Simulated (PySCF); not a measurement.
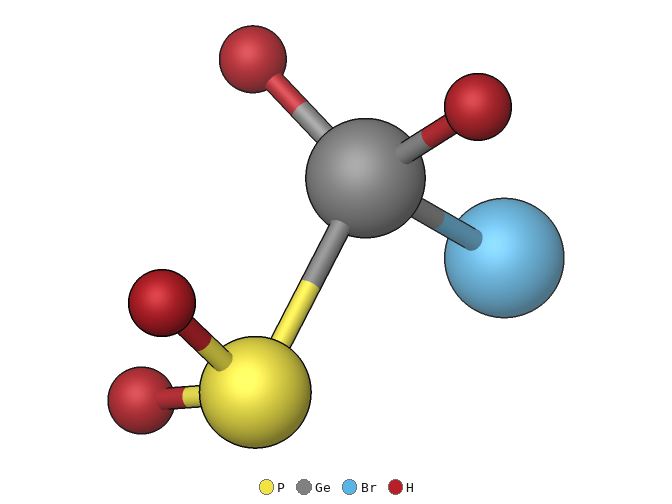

The computed structure is the end point of a PBE0-D3(BJ)/def2-SVP optimisation. No frequency run is at hand to confirm it as a minimum. Level of theory: PBE0/def2-TZVPD, gas phase (PySCF 2.14.0). Excitations: vertical, linear response.

Q: Give the HOMO–LUMO gap at this level.

A: 6.90 eV.

Q: Give the HOMO energy (Kohn–Sham orbital) at this level.

A: −7.83 eV.

Q: Estimate the mean static polarisability.

A: 83.7 bohr³.

Q: Estimate the brightest of the 10 lowest singlets.

A: 6.40 eV.

The TDDFT PBE0/def2-TZVPD run behind this (7 atoms in its input) took 20 s (wall time) on one thread of Arm Neoverse V2, with a peak memory of 0.79 GiB. The host was shared with other jobs.
